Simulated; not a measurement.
# InAs (model cell, started as layered BN type): a soft mode frozen in, part 2 of 3

Which phase does InAs (model cell, started as layered BN type) fall into along its unstable mode, and how much energy does it gain?

DFT r2SCAN, scalar-relativistic, plane waves, PAW; PAW set soft_1.

So far. Step 4 (The mode frozen in, largest atomic shift 0.14 Å): The run ends at a pressure of 0.98 GPa, with forces up to 0.20 eV/Å. Step 5 (Energy along the mode, all amplitudes (two of the runs …): The lowest of the steps tried is at 0.14 Å, 17.8 meV/atom below the parent; the bottom of the well need not coincide with a step.

The structure was built from a prototype and need not be the compound's stable phase.

**6. Relaxing from the distorted cell**

Starting from the lowest point found, all atoms and the cell are let go, so that strain and other modes of the same symmetry can join in.

The input, input.yaml:

```yaml
crystal:
  lattice:
    - [-4.5991165228, 0.0, 0.0]
    - [0.0, 0.0, -6.0160170848]
    - [0.0, -7.9659034874, 0.0]
  atoms:
    - { symbol: In, position: [0.5, 0.7723652107, 0.1666666667] }
    - { symbol: In, position: [0.0, 0.7276347893, 0.6666666667] }
    - { symbol: In, position: [1.0, 0.2723652107, 0.3333333333] }
    - { symbol: In, position: [0.5, 0.2276347893, 0.8333333333] }
    - { symbol: As, position: [1.0, 0.7267287895, 0.3333333333] }
    - { symbol: As, position: [0.5, 0.7732712105, 0.8333333333] }
    - { symbol: As, position: [0.5, 0.2267287895, 0.1666666667] }
    - { symbol: As, position: [0.0, 0.2732712105, 0.6666666667] }
kpoints:
  mp_grid: { grid: [8, 6, 6] }
hamiltonian:
  xc: r2scan
  pseudopotentials: { kind: paw, paw: { folder: soft_1 } }
scf:
  occupations: { method: methfessel_paxton, width: 0.2 }
output:
  forces: true
  stress: true
  eigenvalues: true
relax:
  adjacent_minimum: "off"
  f_tol: 0.002
  max_steps: 120
  cell: { stress_tol: 0.03 }
```

On the command line:

```console
> dft run input.yaml --threads 4 --pin off --max-ram 10240MiB --backend cpu --events-out ev --progress --plain --runs-dir out
```

Numbers of over 12 decimals in the logs are rounded to 6 here.

The log of the run:

```text
[...]
Crystal: 8 atoms, lattice volume = 220.404 Å³
Basis set: ecut = 500 eV, 5565 PW (Γ), exchange–correlation on 144×180×240 points (64 copies of the dense FFT grid, shifted against one another)
Bands: 68, of which v1, the nominal top of the filled ones, is band 56 counted from 1 (55 counted from 0)
Symmetry: 8 space group operations
[...]
k-points: 80 of 288
[...]
SCF iter   8: F=-41906.979963 eV  HF=-41906.979963 eV  |F-HF|=2.25e-8  |Δ(HF+E_count)|=   2.08e-7  S|Δr|=    0.00e0  Δρ=5.49e-6  dr2=7.60e-8  dr2_τ=3.62e-9  ethr=8.93e-11  ⟨swp⟩=8.1  Hψ=25695  notcnv=0
SCF 1 converged in 8 iterations: F = -41906.979963 eV  dr2 = 7.60e-8
[...]
relax step   1: F+E_penalty+E_count = -41906.97996316 eV  Δ(F+E_penalty+E_count) = +0.000e0 eV  max|allowed force component| = 1.799e-1 eV/Å  Δτ_max = 0.0000 Å  P = +0.983 GPa  Ω = 220.404 Å³  (8 SCF iters, dr2 threshold 1.00e-7 eV, accepted)
Crystal: 8 atoms, lattice volume = 228.616 Å³
Basis set: ecut = 500 eV, 5783 PW (Γ), exchange–correlation on 144×180×240 points (64 copies of the dense FFT grid, shifted against one another)
[...]
SCF iter   7: F=-41907.354439 eV  HF=-41907.354439 eV  |F-HF|=1.46e-7  |Δ(HF+E_count)|=   2.58e-6  S|Δr|=    0.00e0  Δρ=1.14e-5  dr2=1.88e-7  dr2_τ=1.13e-8  ethr=7.14e-10  ⟨swp⟩=5.4  Hψ=26640  notcnv=0
SCF 2 converged in 7 iterations: F = -41907.354439 eV  dr2 = 1.88e-7
[...]
relax step   2: F+E_penalty+E_count = -41907.35443923 eV  Δ(F+E_penalty+E_count) = -3.745e-1 eV  max|allowed force component| = 4.666e-1 eV/Å  Δτ_max = 0.0870 Å  P = -0.364 GPa  Ω = 228.616 Å³  energy of the carried Pulay correction = -5.776e-4 eV  (7 SCF iters, dr2 threshold 8.00e-7 eV, accepted)
Crystal: 8 atoms, lattice volume = 232.310 Å³
Basis set: ecut = 500 eV, 5901 PW (Γ), exchange–correlation on 144×180×240 points (64 copies of the dense FFT grid, shifted against one another)
[...]
SCF iter   8: F=-41907.907371 eV  HF=-41907.907371 eV  |F-HF|=4.31e-7  |Δ(HF+E_count)|=   2.39e-6  S|Δr|=    0.00e0  Δρ=1.58e-5  dr2=7.86e-7  dr2_τ=1.03e-8  ethr=7.14e-10  ⟨swp⟩=7.4  Hψ=25488  notcnv=0
[...]
SCF 3 converged in 8 iterations: F = -41907.907371 eV  dr2 = 7.86e-7
relax step   3: F+E_penalty+E_count = -41907.90737122 eV  Δ(F+E_penalty+E_count) = -5.529e-1 eV  max|allowed force component| = 1.958e-1 eV/Å  Δτ_max = 0.1248 Å  P = +0.305 GPa  Ω = 232.310 Å³  energy of the carried Pulay correction = -8.305e-4 eV  (8 SCF iters, dr2 threshold 8.00e-7 eV, accepted)
[... from here on, the SCF cycles and remarks between the steps are left out ...]
relax step   4: F+E_penalty+E_count = -41908.22275508 eV  Δ(F+E_penalty+E_count) = -3.154e-1 eV  max|allowed force component| = 1.992e-1 eV/Å  Δτ_max = 0.0978 Å  P = +0.680 GPa  Ω = 235.177 Å³  energy of the carried Pulay correction = -1.024e-3 eV  (8 SCF iters, dr2 threshold 8.00e-7 eV, accepted)
relax step   5: F+E_penalty+E_count = -41908.39647301 eV  Δ(F+E_penalty+E_count) = -1.737e-1 eV  max|allowed force component| = 8.276e-2 eV/Å  Δτ_max = 0.0479 Å  P = +0.387 GPa  Ω = 237.837 Å³  energy of the carried Pulay correction = -1.201e-3 eV  (8 SCF iters, dr2 threshold 8.00e-7 eV, accepted)
relax step   6: F+E_penalty+E_count = -41908.43294180 eV  Δ(F+E_penalty+E_count) = -3.647e-2 eV  max|allowed force component| = 8.439e-3 eV/Å  Δτ_max = 0.0585 Å  P = -0.015 GPa  Ω = 240.160 Å³  energy of the carried Pulay correction = -1.355e-3 eV  (7 SCF iters, dr2 threshold 8.00e-7 eV, accepted)
relax step   7: F+E_penalty+E_count = -41908.43305026 eV  Δ(F+E_penalty+E_count) = -1.085e-4 eV  max|allowed force component| = 1.126e-3 eV/Å  Δτ_max = 0.0058 Å  P = -0.003 GPa  Ω = 240.087 Å³  energy of the carried Pulay correction = -1.350e-3 eV  (7 SCF iters, dr2 threshold 4.45e-9 eV, accepted)
relax step   8: F+E_penalty+E_count = -41908.43305644 eV  Δ(F+E_penalty+E_count) = -6.182e-6 eV  max|allowed force component| = 2.425e-3 eV/Å  Δτ_max = 0.0030 Å  P = +0.008 GPa  Ω = 240.028 Å³  energy of the carried Pulay correction = -1.346e-3 eV  (8 SCF iters, accepted)
relax step   9: F+E_penalty+E_count = -41908.43306059 eV  Δ(F+E_penalty+E_count) = -4.149e-6 eV  max|allowed force component| = 1.065e-3 eV/Å  Δτ_max = 0.0037 Å  P = -0.004 GPa  Ω = 240.071 Å³  energy of the carried Pulay correction = -1.349e-3 eV  (7 SCF iters, dr2 threshold 3.67e-10 eV, accepted)
relax step  10: F+E_penalty+E_count = -41908.43306913 eV  Δ(F+E_penalty+E_count) = -8.546e-6 eV  max|allowed force component| = 8.382e-4 eV/Å  Δτ_max = 0.0023 Å  P = +0.001 GPa  Ω = 240.035 Å³  energy of the carried Pulay correction = -1.346e-3 eV  (8 SCF iters, accepted)
relax step  11: F+E_penalty+E_count = -41908.43307646 eV  Δ(F+E_penalty+E_count) = -7.322e-6 eV  max|allowed force component| = 1.336e-3 eV/Å  Δτ_max = 0.0048 Å  P = +0.003 GPa  Ω = 240.004 Å³  energy of the carried Pulay correction = -1.344e-3 eV  (9 SCF iters, accepted)
relax step  12: F+E_penalty+E_count = -41908.43957120 eV  Δ(F+E_penalty+E_count) = -6.495e-3 eV  max|allowed force component| = 1.368e-3 eV/Å  Δτ_max = 0.0000 Å  P = +0.035 GPa  Ω = 240.004 Å³  stress off target by 9.67e-2 GPa  SCF on the basis re-selected at this cell (its energy is not comparable with the rows above)  (9 SCF iters)
relax step  13: F+E_penalty+E_count = -41908.43986372 eV  Δ(F+E_penalty+E_count) = -2.925e-4 eV  max|allowed force component| = 1.676e-3 eV/Å  Δτ_max = 0.0465 Å  P = +0.002 GPa  Ω = 240.311 Å³  energy of the carried Pulay correction = -1.982e-5 eV  (7 SCF iters, dr2 threshold 2.34e-8 eV, accepted)
relax step  14: F+E_penalty+E_count = -41908.43987385 eV  Δ(F+E_penalty+E_count) = -1.013e-5 eV  max|allowed force component| = 5.223e-3 eV/Å  Δτ_max = 0.0153 Å  P = -0.012 GPa  Ω = 240.383 Å³  energy of the carried Pulay correction = -2.444e-5 eV  (8 SCF iters, dr2 threshold 4.74e-9 eV, accepted)
relax step  15: F+E_penalty+E_count = -41908.43963101 eV  Δ(F+E_penalty+E_count) = +2.428e-4 eV  max|allowed force component| = 8.841e-3 eV/Å  Δτ_max = 0.0226 Å  P = -0.025 GPa  Ω = 240.466 Å³  energy of the carried Pulay correction = -2.977e-5 eV  (9 SCF iters, dr2 threshold 1.71e-9 eV, rejected (line search))
relax step  16: F+E_penalty+E_count = -41908.43990674 eV  Δ(F+E_penalty+E_count) = -3.289e-5 eV  max|allowed force component| = 4.515e-3 eV/Å  Δτ_max = 0.0082 Å  P = +0.008 GPa  Ω = 240.295 Å³  energy of the carried Pulay correction = -1.880e-5 eV  (10 SCF iters, accepted)
relax step  17: F+E_penalty+E_count = -41908.43991114 eV  Δ(F+E_penalty+E_count) = -4.401e-6 eV  max|allowed force component| = 2.202e-3 eV/Å  Δτ_max = 0.0056 Å  P = -0.003 GPa  Ω = 240.339 Å³  energy of the carried Pulay correction = -2.164e-5 eV  (7 SCF iters, dr2 threshold 1.27e-9 eV, accepted)
relax step  18: F+E_penalty+E_count = -41908.43991303 eV  Δ(F+E_penalty+E_count) = -1.891e-6 eV  max|allowed force component| = 6.883e-4 eV/Å  Δτ_max = 0.0011 Å  P = +0.001 GPa  Ω = 240.332 Å³  energy of the carried Pulay correction = -2.118e-5 eV  (7 SCF iters, dr2 threshold 3.03e-10 eV, accepted)
[...]
SCF iter   6: F=-41908.439935 eV  HF=-41908.439935 eV  |F-HF|=1.46e-11  |Δ(HF+E_count)|=  2.91e-11  S|Δr|=    0.00e0  Δρ=5.75e-8  dr2=9.66e-12  dr2_τ=1.84e-13  ethr=1.00e-12  ⟨swp⟩=6.2  Hψ=22296  notcnv=0
SCF 19 converged in 6 iterations: F = -41908.439935 eV  dr2 = 9.66e-12
relax step  19: F+E_penalty+E_count = -41908.43993482 eV  Δ(F+E_penalty+E_count) = -2.179e-5 eV  max|allowed force component| = 6.904e-4 eV/Å  Δτ_max = 0.0000 Å  P = +0.001 GPa  Ω = 240.332 Å³  stress off target by 4.37e-3 GPa  SCF on the basis re-selected at this cell (its energy is not comparable with the rows above)  (6 SCF iters)
[...]
SCF converged after 6 iterations
[...]
Free energy (F): -41908.439935 eV
[...]
Internal energy: -41908.443225 eV  (E = F + TS)
E sigma→0 (E₀):  -41908.440757 eV
Entropy (-TS):   0.003290 eV (0.411 meV/atom)
Fermi energy:    6.420945 eV
Step filling:    the computed levels leave a gap of 0.2112 eV = 1.1 smearing widths at the electron count; against every level under it full and every level over it empty, smearing changes F+E_penalty+E_count by +1.345 meV and its σ→0 estimate by +0.522 meV
[...]
--- Forces (eV/Å), atoms counted from 1 ---
  atom   1  In     0.00000000    -0.00019088     0.00069035
  atom   2  In     0.00000000    -0.00019088    -0.00069035
  atom   3  In     0.00000000     0.00019088     0.00069035
  atom   4  In    -0.00000000     0.00019088    -0.00069035
  atom   5  As    -0.00000000     0.00005989    -0.00063238
  atom   6  As     0.00000000     0.00005989     0.00063238
  atom   7  As     0.00000000    -0.00005989    -0.00063238
  atom   8  As     0.00000000    -0.00005989     0.00063238
  max |Σ_I F_I| component: 2.19e-18 eV/Å
--- Stress (GPa, compression-positive) ---
        0.004372      -0.000000       0.000000
       -0.000000      -0.003862       0.000000
        0.000000       0.000000       0.002459
  P = ⅓ Tr σ = 0.0010 GPa (0.010 kbar)
--- Band table (eV; the first three rows and the last of 80) ---
  k-point 0: bands = [... 52 lower, 6.1717, 6.3173, 6.3888, 6.3888, 6.5999, 8.0385, 8.1383, 8.1404, ... 8 higher]
  k-point 1: bands = [... 52 lower, 5.4571, 5.8637, 6.2530, 6.2842, 7.4680, 8.1029, 8.1979, 8.2939, ... 8 higher]
  k-point 2: bands = [... 52 lower, 5.3411, 5.6107, 5.9903, 6.0730, 8.1398, 8.2439, 8.3738, 8.5699, ... 8 higher]
  k-point 79: bands = [... 52 lower, 5.0043, 5.0043, 5.0404, 5.0404, 7.6131, 7.6131, 8.9785, 8.9785, ... 8 higher]
--- Relaxed structure (17 steps of the walk, 16 accepted, 2 SCFs on fresh bases) ---
  F+E_penalty+E_count = -41908.43993482 eV   max|allowed force component| = 6.904e-4 eV/Å   (the final SCF, on the basis selected at the relaxed cell)
  cell:  # Å, volume = 240.3324 Å³
    - [-4.326547, 0, 0]
    - [0, 0, -7.452616]
    - [0, -7.453532, 0]
  atoms:
    - { symbol: In, position: [0.5, 0.822562, 0.177499] }
    - { symbol: In, position: [0, 0.677438, 0.677499] }
    - { symbol: In, position: [1.0, 0.322562, 0.322501] }
    - { symbol: In, position: [0.5, 0.177438, 0.822501] }
    - { symbol: As, position: [1.0, 0.681303, 0.318778] }
    - { symbol: As, position: [0.5, 0.818697, 0.818778] }
    - { symbol: As, position: [0.5, 0.181303, 0.181222] }
    - { symbol: As, position: [0, 0.318697, 0.681222] }
```

Wall time 8.1 min (4 threads of Intel Xeon Platinum 8375C at 2.90GHz (Ice Lake), shared host); peak memory 2.2 GiB; 32 min of CPU time.

The steps of the relaxation:

```csv
step,energy less that of the first step (eV),largest force component (eV/Å),pressure (GPa),volume (Å³)
1,0.0000,0.1799,0.98,220.40
2,-0.3745,0.4666,-0.36,228.62
3,-0.9274,0.1958,0.31,232.31
4,-1.2428,0.1992,0.68,235.18
5,-1.4165,0.0828,0.39,237.84
6,-1.4530,0.0084,-0.01,240.16
7,-1.4531,0.0011,0.00,240.09
8,-1.4531,0.0024,0.01,240.03
9,-1.4531,0.0011,0.00,240.07
10,-1.4531,0.0008,0.00,240.04
11,-1.4531,0.0013,0.00,240.00
12*,-1.4596,0.0014,0.03,240.00
13,-1.4599,0.0017,0.00,240.31
14,-1.4599,0.0052,-0.01,240.38
15,-1.4597,0.0088,-0.03,240.47
16,-1.4599,0.0045,0.01,240.30
17,-1.4599,0.0022,0.00,240.34
18,-1.4600,0.0007,0.00,240.33
19*,-1.4600,0.0007,0.00,240.33
```

Relaxation steps marked * repeat the geometry before them on a plane-wave basis chosen anew for their cell, so energy and pressure can jump there. Relaxation step 15 was tried and not accepted.

Forces are held to the 8 operations that the run works with; a distortion that breaks them can't arise in this run.

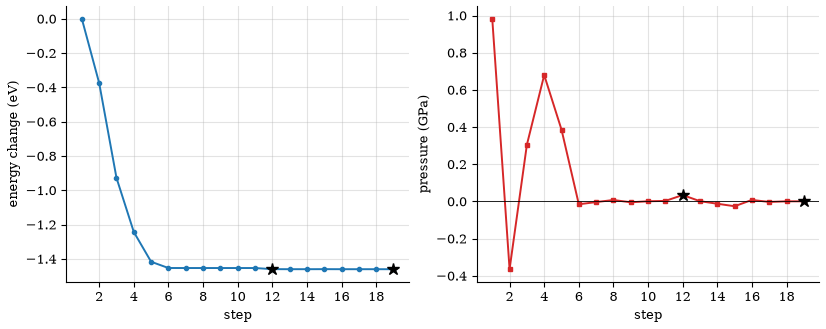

Energy and pressure along the relaxation. Stars mark steps on a basis chosen anew.

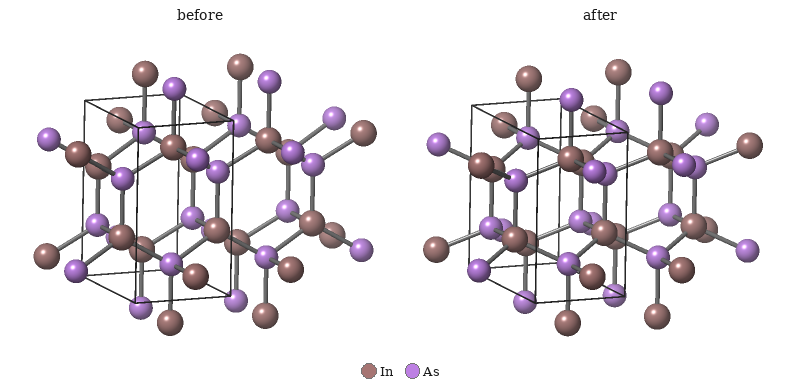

Before and after, at one scale.

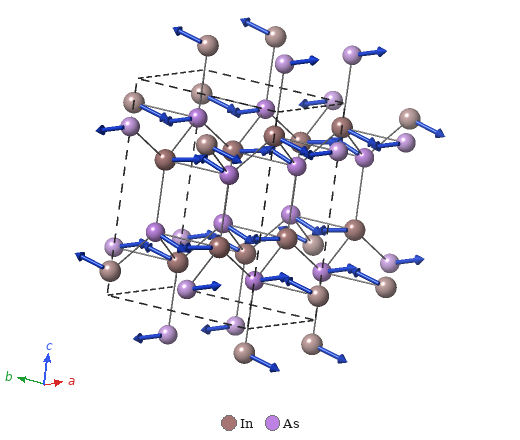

Displacements in the relaxation, exaggerated, measured against the changing cell; the longest in the cell stands for 0.38 Å. 2×1×1 cells are drawn. Some periodic images of atoms are drawn too.

```csv
cell as run,before,after,change
a (Å),4.599,4.327,-5.9 %
b (Å),6.016,7.453,+23.9 %
c (Å),7.966,7.454,-6.4 %
volume (Å³/atom),27.55,30.04,+9.0 %
```

The atoms that moved most (Å, as changes of fractional coordinates times the final cell):

```csv
atom,dx,dy,dz,length
In4,0.000,0.081,0.374,0.383
In3,0.000,0.081,-0.374,0.383
In1,0.000,-0.081,-0.374,0.383
In2,0.000,-0.081,0.374,0.383
As7,0.000,-0.108,0.339,0.355
As6,0.000,0.108,-0.339,0.355
As5,0.000,0.108,0.339,0.355
As8,0.000,-0.108,-0.339,0.355
```

Numbers from this step:

| Property | Result |
| --- | --- |
| pressure | 9.90e-4 GPa |
| volume per atom | 30.04 Å³ |
| gap on the k-mesh | 0.2112 eV |

The distorted start has space group Pnnm; the relaxation ends in P4_2/mnm.

**7. The new phase in its own primitive cell**

The relaxed structure is symmetrised, reduced to its primitive cell and relaxed tightly, as its phonons need.

input.yaml, the sections that differ from step 6:

```yaml
crystal:
  lattice:
    - [7.4530741003, 0.0, 0.0]
    - [0.0, 7.4530741003, 0.0]
    - [0.0, 0.0, 4.3265474935]
  atoms:
    - { symbol: In, position: [0.3225010113, 0.6774989887, 0.5] }
    - { symbol: In, position: [0.1774989887, 0.1774989887, 0.0] }
    - { symbol: In, position: [0.8225010113, 0.8225010113, 0.0] }
    - { symbol: In, position: [0.6774989887, 0.3225010113, 0.5] }
    - { symbol: As, position: [0.1812323918, 0.8187676082, 0.0] }
    - { symbol: As, position: [0.3187676082, 0.3187676082, 0.5] }
    - { symbol: As, position: [0.6812323918, 0.6812323918, 0.5] }
    - { symbol: As, position: [0.8187676082, 0.1812323918, 0.0] }
kpoints:
  mp_grid: { grid: [4, 4, 8] }
relax:
  adjacent_minimum: "off"
  f_tol: 0.001
  max_steps: 60
  cell: { stress_tol: 0.01 }
# hamiltonian, scf, output: as in step 6
```

The log of the run:

```text
[...]
Crystal: 8 atoms, lattice volume = 240.332 Å³
Basis set: ecut = 500 eV, 6111 PW (Γ), exchange–correlation on 240×240×128 points (64 copies of the dense FFT grid, shifted against one another)
Bands: 68, of which v1, the nominal top of the filled ones, is band 56 counted from 1 (55 counted from 0)
Symmetry: 16 space group operations
[...]
k-points: 30 of 128
[...]
- [0, 7.452606, 0]
    - [0, 0, 4.326263]
  atoms:
    - { symbol: In, position: [0.322541, 0.677459, 0.5] }
    - { symbol: In, position: [0.177459, 0.177459, 0] }
    - { symbol: In, position: [0.822541, 0.822541, 0] }
    - { symbol: In, position: [0.677459, 0.322541, 0.5] }
    - { symbol: As, position: [0.181268, 0.818732, 0] }
    - { symbol: As, position: [0.318732, 0.318732, 0.5] }
    - { symbol: As, position: [0.681268, 0.681268, 0.5] }
    - { symbol: As, position: [0.818732, 0.181268, 0] }
[key lines of the parts left out:]
SCF converged after 5 iterations
Free energy (F): -41908.437318 eV
Fermi energy:    6.444221 eV
P = ⅓ Tr σ = 0.0004 GPa (0.004 kbar)
```

Wall time 46 s (4 threads); peak memory 1.7 GiB.

Little changed from the start: no atom moved by 0.005 Å and no cell edge by 0.1 %.

Numbers from this step:

```
pressure           : 3.64e-4 GPa
gap on the k-mesh  : 0.2122 eV
direct gap on mesh : 0.2122 eV
```

The largest force component left is 0.14 meV/Å and the pressure is 0.000 GPa, within the tolerances set. The cell now holds 30.04 Å³/atom.

(Part 2 of 3 ends here.)

[Logs are printed without paths, hosts, clocks, repeated set-up lines and the standing remarks that a program may print on its own settings, such as how far it seeks lower states.]

[Hosts, paths, dates, database ids (printed as entryN), source tags and the programs' standing remarks are cut or masked in the printed files.]
